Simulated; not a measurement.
# 2H-VSe2 monolayer in a perpendicular field

What dipole does a perpendicular field induce in the 2H-VSe2 monolayer, and does the gap follow? A positive field points along +c.

Method: plane-wave DFT, PBE-D3(BJ), built-in PAW (set soft_1); PAW set soft_1.

## Step 1: Starting point

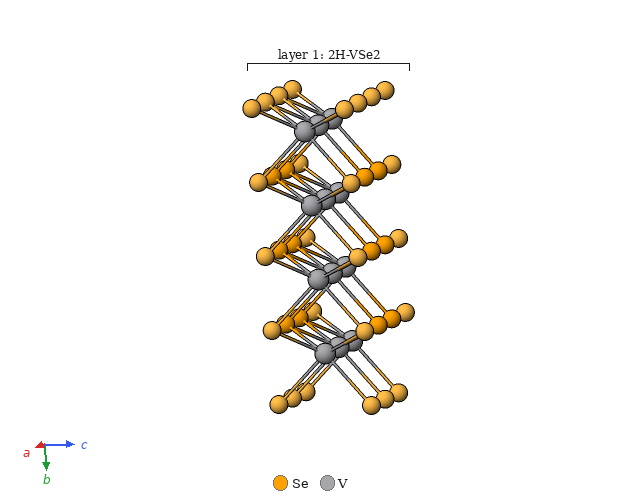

The cell as given, from the side, with the c axis across the page (selenium orange, vanadium grey). 2×3×1 cells are drawn. Some periodic images of atoms are drawn too.

The cell holds 3 atoms: 2 Se and 1 V. Cell: a = 3.330 Å, b = 3.330 Å, c = 37.992 Å, α = 90.0°, β = 90.0°, γ = 120.0°. Vacuum lies along c.

## Step 2: Relaxation

The starting cell is a guess, so the in-plane lattice and the atoms are relaxed first, with the slab cut off from its images along the normal.

Input file input.yaml:

```yaml
crystal:
  lattice:
    - [3.33, 0.0, 0.0]
    - [-1.665, 2.8838645946, 0.0]
    - [0.0, 0.0, 37.9917668892]
  atoms:
    - { symbol: Se, position: [0.3333333333, 0.6666666667, 0.4540457423] }
    - { symbol: V, position: [0.0, 0.0, 0.5], spin: 1.0 }
    - { symbol: Se, position: [0.3333333333, 0.6666666667, 0.5459542577] }
  periodic: [true, true, false]
magnetization:
  spin_polarized: true
kpoints:
  mp_grid: { grid: [12, 12, 1] }
hamiltonian:
  xc: pbe
  dispersion: d3bj
  pseudopotentials: { kind: paw, paw: { folder: soft_1 } }
scf:
  occupations: { method: fermi_dirac, width: 0.05 }
  convergence: { dr2_threshold: 1.0e-09 }
relax:
  f_tol: 0.004
  max_steps: 90
  cell: {}
output:
  write_potential: true
  write_density: true
  volumetric_format: npy
```

On the command line:

```
dft run input.yaml --threads 2 --pin off --max-ram 3072MiB --backend cpu --events-out ev --progress --plain --runs-dir out
```

Numbers of over 12 decimals in the logs are rounded to 6 here.

The log of the run:

```text
Warning: relax.cell: scf.convergence.dr2_threshold = 1e-9 eV is looser than the 1.64810014217e-10 eV advised for a relaxation that steers and ends on the stress (1e-10 eV for each atom of the cell: 3, times the square of relax.cell.stress_2d_tol = 0.05 N/m over 13.5 Å (the atoms' height at the walk's start and 5 Å past either face), 3.706e-2 GPa, over a crystal's default 0.05). What an SCF threshold leaves in a stress goes as its square root, and in the free energy as the threshold itself, and one threshold admits the most on a small cell: [figures from the program's tests cut] Set scf.convergence.dr2_threshold to 1.64810014217e-10 eV or tighter. [rest of the remark cut]
Engine: dft, aarch64-unknown-linux-gnu
Pseudopotentials: kind: paw
Pseudopotential: Se, paw, valence charge 16, recommended cutoff 420 eV (normal), soft_1/Se.paw
Pseudopotential: V, paw, valence charge 13, recommended cutoff 420 eV (normal), soft_1/V.paw
Functional definition: PBE
  parameter kappa = 0.804
  parameter beta = 0.066725
  exchange = pbe_x(kappa = kappa, mu = beta*pi^2/3)
  correlation = pbe_c(beta = beta)
Crystal: 3 atoms, lattice volume = 364.845 Å³
Basis set: ecut = 420 eV, 7267 PW (Γ), exchange–correlation on 48×48×512 points (8 copies of the dense FFT grid, shifted against one another)
Bands: 28, of which v1, the nominal top of the filled ones, is band 23 counted from 1 (22 counted from 0)
Symmetry: 12 space group operations
Space group: P-6m2 (ITA 187), of the structure as read, at distance tolerance 7.1e-5 Å
Magnetic group: BNS 187.209 (UNI 1439), of the structure as read, at distance tolerance 7.1e-5 Å
k-points: 19 of 144 (time reversal used)
Non-local potential: Se, projectors of the file, l = 0: 2, l = 1: 2, l = 2: 3, l = 3: 1
Non-local potential: V, projectors of the file, l = 0: 3, l = 1: 2, l = 2: 3, l = 3: 1
PAW form: soft (Blöchl's): semilocal exchange-correlation on the pseudo side does not see the compensation charge
PAW one-centre angular grid: Se, 590 points (default); XC on 64 Gauss nodes
PAW one-centre angular grid: V, 590 points (default); XC on 64 Gauss nodes
Initial density: superposition of atomic densities (neutral atoms: chi_scale 0, normalization atom)
Starting moments: Σ|m| = 1 μB on 1 of 3 sites
Initial wavefunctions: pseudopotential atomic-orbital guess
Functional: x = pbe(κ = 0.804, μ = 0.219515), c = pbe(β = 0.066725)
SCF iter   1: F=—  HF=-13853.896048 eV  |F-HF|=—  |Δ(HF+E_count)|=         —  Δρ=9.60e-3 (↑9.60e-3 ↓8.35e-3)  dr2=1.42e0  dr2_m=2.47e-2  M=0.846 μB ∫|m|=1.062 μB  β_m=0.30  ethr=3.10e-3  ⟨swp⟩=13.8  Hψ=6556  notcnv=0
Mixer restart at iter 1: flushing history
preconditioner: auto → LDOS  [metal: Δε(μ)=0.107 eV  Ē_g=7.589 eV  σ=0.050 eV  W_gap=0.41  n_scr=22 (ndim 8)  ℏωp=8.0 eV  f_vac=0.801  D(μ)=1.09/eV (n_scr^D=8)]
spin=Collinear: LDOS preconditioning applied to the charge; magnetization (m = ρ↑ − ρ↓) channel mixes plain (no charge-response kernel on spin).
SCF iter   2: F=—  HF=-13853.395082 eV  |F-HF|=—  |Δ(HF+E_count)|=   5.01e-1  Δρ=5.05e-3 (↑4.51e-3 ↓5.05e-3)  dr2=2.80e-1  dr2_m=1.10e-2  M=0.874 μB ∫|m|=1.105 μB  β_m=0.39  ethr=3.10e-3  ⟨swp⟩=3.2  Hψ=2050  notcnv=0  defer=23
SCF iter   3: F=—  HF=-13853.337207 eV  |F-HF|=—  |Δ(HF+E_count)|=         —  Δρ=2.85e-3 (↑2.17e-3 ↓2.85e-3)  dr2=2.82e-2  dr2_m=1.03e-2  M=0.947 μB ∫|m|=1.248 μB  β_m=0.39  ethr=6.21e-4  ⟨swp⟩=3.1  Hψ=1780  notcnv=0  defer=23
SCF iter   4: F=—  HF=-13853.364407 eV  |F-HF|=—  |Δ(HF+E_count)|=   2.72e-2  Δρ=1.98e-3 (↑1.73e-3 ↓1.98e-3)  dr2=8.34e-3  dr2_m=7.87e-3  M=0.969 μB ∫|m|=1.308 μB  β_m=0.70  ethr=6.27e-5  ⟨swp⟩=2.9  Hψ=1775  notcnv=0  defer=23
SCF iter   5: F=—  HF=-13853.390909 eV  |F-HF|=—  |Δ(HF+E_count)|=         —  Δρ=5.41e-4 (↑5.32e-4 ↓5.41e-4)  dr2=4.35e-3  dr2_m=7.86e-4  M=0.992 μB ∫|m|=1.444 μB  β_m=0.70  ethr=1.85e-5  ⟨swp⟩=3.2  Hψ=2533  notcnv=0  defer=23
SCF iter   6: F=—  HF=-13853.390019 eV  |F-HF|=—  |Δ(HF+E_count)|=   8.90e-4  Δρ=5.10e-4 (↑5.10e-4 ↓9.36e-5)  dr2=2.30e-3  dr2_m=2.32e-4  M=0.993 μB ∫|m|=1.455 μB  β_m=0.63  ethr=9.66e-6  ⟨swp⟩=3.0  Hψ=1858  notcnv=0  defer=22
SCF iter   7: F=—  HF=-13853.389870 eV  |F-HF|=—  |Δ(HF+E_count)|=   1.49e-4  Δρ=1.58e-4 (↑7.11e-5 ↓1.58e-4)  dr2=4.15e-4  dr2_m=2.47e-5  M=0.993 μB ∫|m|=1.458 μB  β_m=0.62  ethr=5.12e-6  ⟨swp⟩=2.9  Hψ=1754  notcnv=0  defer=22
SCF iter   8: F=—  HF=-13853.389867 eV  |F-HF|=—  |Δ(HF+E_count)|=   2.92e-6  Δρ=5.98e-5 (↑2.67e-5 ↓5.98e-5)  dr2=1.65e-5  dr2_m=5.30e-6  M=0.993 μB ∫|m|=1.462 μB  β_m=0.76  ethr=9.22e-7  ⟨swp⟩=2.9  Hψ=1591  notcnv=0  defer=22
SCF iter   9: F=—  HF=-13853.389876 eV  |F-HF|=—  |Δ(HF+E_count)|=   8.31e-6  Δρ=1.86e-5 (↑6.07e-6 ↓1.86e-5)  dr2=3.52e-6  dr2_m=4.12e-7  M=0.993 μB ∫|m|=1.465 μB  β_m=0.75  ethr=3.67e-8  ⟨swp⟩=3.5  Hψ=2120  notcnv=0  defer=22
SCF iter  10: F=—  HF=-13853.389876 eV  |F-HF|=—  |Δ(HF+E_count)|=   2.81e-7  Δρ=3.01e-6 (↑1.63e-6 ↓3.01e-6)  dr2=3.09e-7  dr2_m=5.28e-9  M=0.993 μB ∫|m|=1.466 μB  β_m=0.88  ethr=7.82e-9  ⟨swp⟩=2.7  Hψ=1755  notcnv=0  defer=22
SCF iter  11: F=—  HF=-13853.389876 eV  |F-HF|=—  |Δ(HF+E_count)|=   6.21e-9  Δρ=4.89e-7 (↑3.87e-7 ↓4.89e-7)  dr2=2.36e-9  dr2_m=3.39e-10  M=0.993 μB ∫|m|=1.466 μB  β_m=0.94  ethr=6.87e-10  ⟨swp⟩=3.0  Hψ=1712  notcnv=0  defer=22
SCF iter  12: F=-13853.389876 eV  HF=-13853.389876 eV  |F-HF|=6.29e-10  |Δ(HF+E_count)|=   7.26e-8  Δρ=1.72e-7 (↑1.72e-7 ↓1.69e-7)  dr2=8.22e-10  dr2_m=1.41e-11  M=0.993 μB ∫|m|=1.466 μB  ethr=2.22e-12  ⟨swp⟩=8.8  Hψ=7717  notcnv=0
SCF 1 converged in 12 iterations: F = -13853.389876 eV  dr2 = 8.22e-10
  greatest PAW one-centre occupation: 1.000 electrons in one spin orbital (limit 2), on the Se atom at site 2 (counted from 0), in its partial waves of l = 2
relax step   1: F+E_penalty+E_count = -13853.38987604 eV  Δ(F+E_penalty+E_count) = +0.000e0 eV  max|allowed force component| = 1.765e0 eV/Å  Δτ_max = 0.0000 Å  P = -3.522 N/m  Ω = 364.845 Å³  fix = [c, alpha, beta]  reactions: c -0.000 N/m  (12 SCF iters, accepted)
Crystal: 3 atoms, lattice volume = 364.142 Å³
Basis set: ecut = 420 eV, 7243 PW (Γ), exchange–correlation on 48×48×512 points (8 copies of the dense FFT grid, shifted against one another)
Initial density: handed on by an earlier stage of this run
Starting moments: Σ|m| = 1 μB on 1 of 3 sites; this step starts from the density that it was given
Initial wavefunctions: those handed on with the density
iter 1 solved again at ethr=1.50e-4 eV; its pass at ethr=3.10e-3 eV (dr2=6.77e-2 eV) is discarded
[...]
SCF iter  10: F=-13853.685842 eV  HF=-13853.685842 eV  |F-HF|=3.20e-10  |Δ(HF+E_count)|=   1.11e-9  Δρ=4.52e-8 (↑4.52e-8 ↓3.66e-8)  dr2=4.89e-11  dr2_m=3.57e-13  M=0.982 μB ∫|m|=1.264 μB  ethr=1.81e-12  ⟨swp⟩=7.3  Hψ=6516  notcnv=0
SCF 3 converged in 10 iterations: F = -13853.685842 eV  dr2 = 4.89e-11
relax step   3: F+E_penalty+E_count = -13853.68584210 eV  Δ(F+E_penalty+E_count) = -3.171e-2 eV  max|allowed force component| = 1.221e-1 eV/Å  Δτ_max = 0.0572 Å  P = -0.563 N/m  Ω = 359.454 Å³  energy of the carried Pulay correction = +2.227e-4 eV  fix = [c, alpha, beta]  reactions: c -0.000 N/m  (10 SCF iters, accepted)
[...]
relax step   4: F+E_penalty+E_count = -13853.68765985 eV  Δ(F+E_penalty+E_count) = -1.818e-3 eV  max|allowed force component| = 1.412e-2 eV/Å  Δτ_max = 0.0055 Å  P = -0.138 N/m  Ω = 357.743 Å³  energy of the carried Pulay correction = +2.940e-4 eV  fix = [c, alpha, beta]  reactions: c -0.000 N/m  (10 SCF iters, accepted)
[...]
relax step   5: F+E_penalty+E_count = -13853.68777532 eV  Δ(F+E_penalty+E_count) = -1.155e-4 eV  max|allowed force component| = 1.439e-3 eV/Å  Δτ_max = 0.0002 Å  P = -0.003 N/m  Ω = 357.026 Å³  energy of the carried Pulay correction = +3.241e-4 eV  fix = [c, alpha, beta]  reactions: c -0.000 N/m  (8 SCF iters, accepted)
Initial wavefunctions: pseudopotential atomic-orbital guess (no wavefunctions were taken with the density)
iter 1 solved again at ethr=2.58e-7 eV; its pass at ethr=3.10e-3 eV (dr2=1.16e-4 eV) is discarded
SCF iter   1: F=—  HF=-13853.687359 eV  |F-HF|=—  |Δ(HF+E_count)|=         —  Δρ=8.42e-6 (↑8.42e-6 ↓7.26e-6)  dr2=8.21e-7  dr2_m=7.30e-9  M=0.977 μB ∫|m|=1.242 μB  β_m=0.65  ethr=2.58e-7  ⟨swp⟩=6.4  Hψ=10711  notcnv=0
preconditioner: auto → LDOS  [metal: Δε(μ)=0.116 eV  Ē_g=7.699 eV  σ=0.050 eV  W_gap=0.50  n_scr=18 (ndim 8)  ℏωp=8.1 eV  f_vac=0.812  D(μ)=0.39/eV (n_scr^D=4)]
spin=Collinear: LDOS preconditioning applied to the charge; magnetization (m = ρ↑ − ρ↓) channel mixes plain (no charge-response kernel on spin).
SCF iter   2: F=—  HF=-13853.687361 eV  |F-HF|=—  |Δ(HF+E_count)|=   1.27e-6  Δρ=2.60e-6 (↑2.49e-6 ↓2.60e-6)  dr2=1.49e-7  dr2_m=4.50e-10  M=0.977 μB ∫|m|=1.242 μB  β_m=0.46  ethr=1.82e-9  ⟨swp⟩=3.8  Hψ=2387  notcnv=0
SCF iter   3: F=—  HF=-13853.687361 eV  |F-HF|=—  |Δ(HF+E_count)|=   2.12e-7  Δρ=1.79e-6 (↑1.64e-6 ↓1.79e-6)  dr2=2.29e-8  dr2_m=1.33e-10  M=0.977 μB ∫|m|=1.242 μB  β_m=0.46  ethr=3.31e-10  ⟨swp⟩=3.9  Hψ=2265  notcnv=0
SCF iter   4: F=—  HF=-13853.687361 eV  |F-HF|=—  |Δ(HF+E_count)|=   8.61e-8  Δρ=9.62e-7 (↑8.82e-7 ↓9.62e-7)  dr2=4.59e-9  dr2_m=6.38e-11  M=0.977 μB ∫|m|=1.242 μB  β_m=0.46  ethr=5.10e-11  ⟨swp⟩=2.7  Hψ=1956  notcnv=0
SCF iter   5: F=—  HF=-13853.687361 eV  |F-HF|=—  |Δ(HF+E_count)|=   6.43e-8  Δρ=3.71e-7 (↑3.65e-7 ↓3.71e-7)  dr2=8.38e-10  dr2_m=5.53e-11  M=0.977 μB ∫|m|=1.242 μB  β_m=0.66  ethr=1.02e-11  ⟨swp⟩=3.0  Hψ=1855  notcnv=0
SCF iter   6: F=—  HF=-13853.687361 eV  |F-HF|=—  |Δ(HF+E_count)|=   4.39e-8  Δρ=1.11e-7 (↑9.79e-8 ↓1.11e-7)  dr2=1.04e-10  dr2_m=1.87e-12  M=0.977 μB ∫|m|=1.242 μB  β_m=0.55  ethr=1.86e-12  ⟨swp⟩=3.4  Hψ=2260  notcnv=0
SCF iter   7: F=—  HF=-13853.687361 eV  |F-HF|=—  |Δ(HF+E_count)|=   1.85e-9  Δρ=5.51e-8 (↑4.05e-8 ↓5.51e-8)  dr2=1.35e-11  dr2_m=2.38e-12  M=0.977 μB ∫|m|=1.242 μB  β_m=0.77  ethr=1.00e-12  ⟨swp⟩=2.0  Hψ=1355  notcnv=0
SCF iter   8: F=-13853.687361 eV  HF=-13853.687361 eV  |F-HF|=5.46e-12  |Δ(HF+E_count)|=   2.03e-9  Δρ=5.74e-8 (↑5.74e-8 ↓3.76e-8)  dr2=7.26e-11  dr2_m=3.76e-13  M=0.977 μB ∫|m|=1.242 μB  ethr=1.00e-12  ⟨swp⟩=10.9  Hψ=6892  notcnv=0
SCF 6 converged in 8 iterations: F = -13853.687361 eV  dr2 = 7.26e-11
relax step   6: F+E_penalty+E_count = -13853.68736102 eV  Δ(F+E_penalty+E_count) = +4.143e-4 eV  max|allowed force component| = 1.808e-3 eV/Å  Δτ_max = 0.0000 Å  P = +0.005 N/m  Ω = 357.026 Å³  fix = [c, alpha, beta]  reactions: c +0.000 N/m  stress off target by 5.04e-3 N/m on what of the cell is left free  SCF on the basis re-selected at this cell (its energy is not comparable with the rows above)  (8 SCF iters)
basis re-selected at this cell: Δ(F+E_penalty+E_count) = +4.143e-4 eV, ΔP = +0.008 N/m vs the last step (what re-selecting the basis moved, of the pressure what is left beyond the Pulay correction that the steps carried, after the strain that the cell walked since its last selection, with what the two solves' SCF thresholds leave and, on support functions, any second-order correction that the steps lacked; it is no m [...]
WARN: The output density's exchange-correlation potential varies sharply where the density is thin. Do not read a vacuum level from v_tot or v_xc, or from such a field of the output density. On a cell that repeats whose density bears no net charge and no dipole along the vacuum's axis use v_es (v_loc + v_h of the components); under efield.dipole_correction with no amplitude use v_es + v_field, which holds any externa [...]
SCF converged after 8 iterations
Magnetization: 0.9774 μB (22.9887 up, 22.0113 down)
Absolute magnetization: 1.2403 μB (∫|ρ↑−ρ↓|, with the PAW one-centre terms)
Spin contamination: 0.0282 ħ² per cell (⟨S²⟩ above its minimum at these occupations)
Per-site moments (μB) at R_I (Å): [(-0.044917, 1.025864), (0.877321, 1.025864), (-0.044917, 1.025864)]
Free energy (F): -13853.687361 eV
Harris-Foulkes:  -13853.687361 eV  (|F-HF|=5.46e-12)
Internal energy: -13853.683587 eV  (E = F + TS)
E sigma→0 (E₀):  -13853.685474 eV
Entropy (-TS):   -0.003774 eV (-1.258 meV/atom)
Fermi energy:    -5.416039 eV
--- Per-component energies (eV) ---
  E_band       = -1628.248004
  E_kinetic    = 518.328852
  E_local      = -159250.755400  (includes V_loc(G=0)·N_el)
  E_nonlocal   = -627.106599
  E_hartree    = 79323.816947
  E_xc         = -285.949417
  E_vxc        = -327.178929  (∫ρ·V_xc dr)
  E_paw        = -5385.954445  (= ΣΔE_a)
  E_vpaw       = -589.169383  (= ΣTr[D̂ρ^β])
  E_aug_tail   = 0.000366  (compensation charges beyond the density's cutoff)
  E_ewald      = 71854.907850
  E_disp       = -0.971739  (pairwise vdW)
  E_smearing   = -0.003774  (= −TS)
  E_closure    = 0.000000  (closes the sum)
  Σ components = -13853.687361   (vs F -13853.687361, Δ=0.00e0)
--- Forces (eV/Å), atoms counted from 1 ---
  atom   1  Se    -0.00000000    -0.00000000    -0.00180754
  atom   2  V      0.00000000     0.00000000     0.00000000
  atom   3  Se    -0.00000000    -0.00000000     0.00180754
  max |Σ_I F_I| component: 6.59e-17 eV/Å
--- 2D stress c σ (N/m, compression-positive) ---
        0.005038       0.000000       0.000000
        0.000000       0.005038       0.000000
        0.000000       0.000000       0.000000
  P = ½ c Tr σ = 0.0050 N/m
--- Band table (eV; the first three rows and the last of 38) ---
  k-point 0 ↑: bands = [... 19 lower, -7.0197, -6.1429, -6.1429, -5.5634, -2.6612, -2.6612, -2.5901, -2.5901, ... 1 higher]
  k-point 1 ↑: bands = [... 19 lower, -7.0488, -6.2663, -6.1442, -5.5925, -3.0224, -3.0077, -2.7534, -2.5936, ... 1 higher]
  k-point 2 ↑: bands = [... 19 lower, -6.8834, -6.5700, -6.3023, -5.7232, -3.6822, -3.4386, -3.1514, -2.4444, ... 1 higher]
  k-point 18 ↓: bands = [... 19 lower, -8.4624, -8.4379, -6.7323, -4.5584, -3.4865, -2.9731, -2.6727, -1.7327, ... 1 higher]
  the weakly bound empty levels are not read free of the cell's end (no_gap_told)
--- Relaxed structure (5 steps of the walk, 5 accepted, 1 SCFs on fresh bases) ---
  F+E_penalty+E_count = -13853.68736102 eV   max|allowed force component| = 1.808e-3 eV/Å   (the final SCF, on the basis selected at the relaxed cell)
  cell:  # Å, volume = 357.0261 Å³
    - [3.294124, 0.0, 0.0]
    - [-1.647062, 2.852795, 0.0]
    - [0.0, 0.0, 37.9917668892]
  atoms:
    - { symbol: Se, position: [0.333333, 0.666667, 0.457821] }
    - { symbol: V, position: [0, -2.878355989888598e-17, 0.5] }
    - { symbol: Se, position: [0.333333, 0.666667, 0.542179] }
```

Elapsed: 2.1 min, on 2 threads of Arm Neoverse V1, shared host; peak memory 0.7 GiB.

Relaxation path:

```csv
step,energy less that of the first step (eV),largest force component (eV/Å),volume (Å³)
1,0.0000,1.7650,364.85
2,-0.2643,0.6384,364.14
3,-0.2960,0.1221,359.45
4,-0.2978,0.0141,357.74
5,-0.2979,0.0014,357.03
6*,-0.2975,0.0018,357.03
```

Relaxation steps marked * repeat the geometry before them on a plane-wave basis chosen anew for their cell, so energy and pressure can jump there.

The run keeps the 12 symmetry operations that it works with, so distortions that break them were not tested.

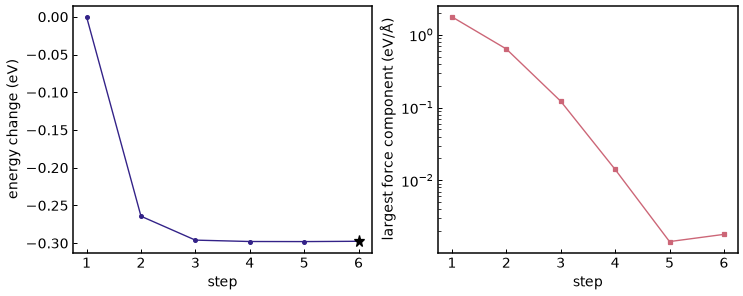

Energy and largest force along the relaxation. Stars mark steps on a basis chosen anew.

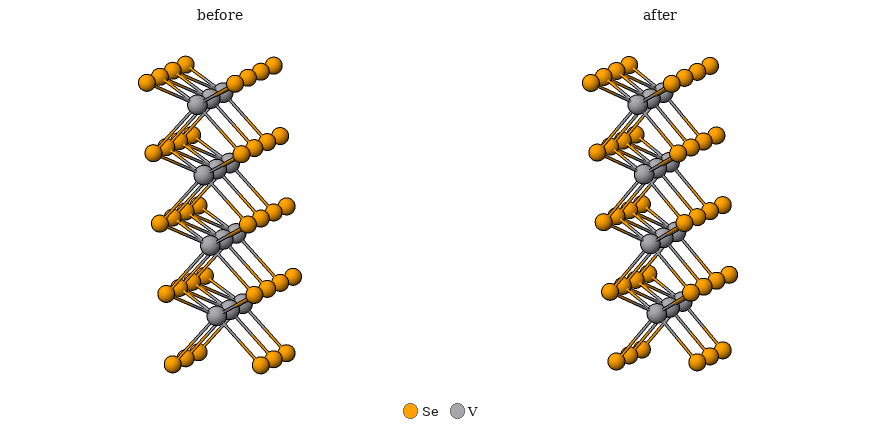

The structure before and after the relaxation, drawn at the same scale.

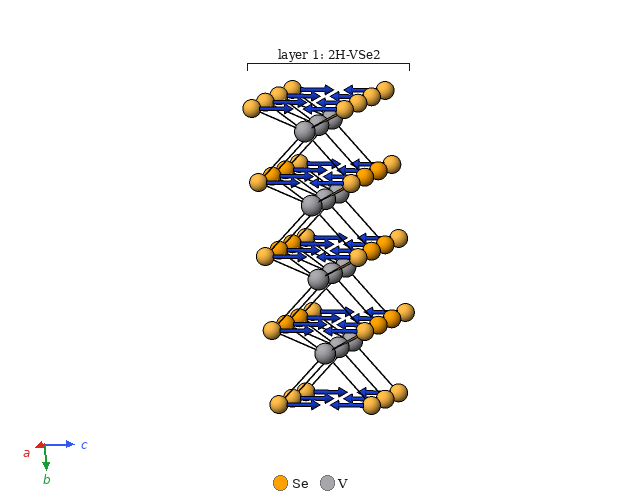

Displacements in the relaxation, exaggerated, measured against the changing cell; the longest in the cell stands for 0.14 Å. 2×3×1 cells are drawn. Some periodic images of atoms are drawn too.

```csv
cell as run,before,after,change
a (Å),3.330,3.294,-1.1 %
b (Å),3.330,3.294,-1.1 %
```

The atoms that moved most (Å, along periodic axes as changes of fractional coordinates times the final cell, across vacuum about the mean position):

```csv
atom,dx,dy,dz,length
Se1,0.000,0.000,0.143,0.143
Se3,0.000,0.000,-0.143,0.143
```

The relaxed structure:

```xyz
3
Lattice="3.2941 0.0000 0.0000 -1.6471 2.8528 0.0000 0.0000 0.0000 37.9918" Properties=species:S:1:pos:R:3
Se    0.0000    1.9019   17.3934
V     0.0000    0.0000   18.9959
Se    0.0000    1.9019   20.5983
```

Numbers from this step:

```yaml
energy_at_zero_smearing: -13853.6855 eV
total_moment: 0.9774 μB
site_moments: -0.04492, 0.8773, -0.04492 μB
```

Site moment by atom:

```csv
atom,site moment (μB)
Se1,-0.045
V2,0.877
Se3,-0.045
```

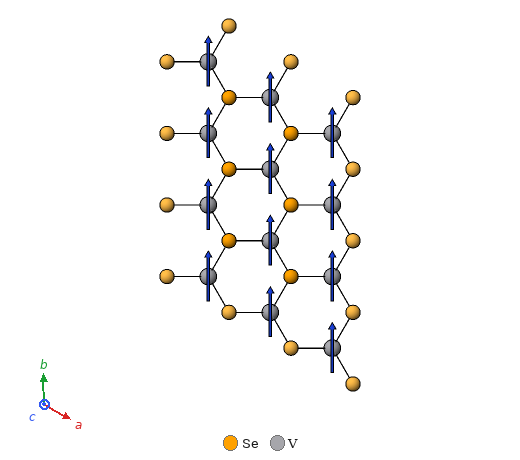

Site moment as arrows, the longest 0.877 μB. Up and down stand for the sign. Arrows give size and sign along the axis of quantisation, drawn up and down the page. 2×3×1 cells are drawn. Some periodic images of atoms are drawn too.

The lattice constant a goes from 3.330 to 3.294 Å.

(Continued in part 2 of 3.)

[Logs are printed without paths, hosts, clocks, repeated set-up lines and the standing remarks that a program may print on its own settings, such as how far it seeks lower states.]

[Hosts, paths, dates, database ids (printed as entryN), source tags and the programs' standing remarks are cut or masked in the printed files.]

[Maps of the electrostatic potential energy from the program leave out the sawtooth potential of an applied field or a dipole correction, so their vacuum need not be flat; planar profiles and work functions include it.]
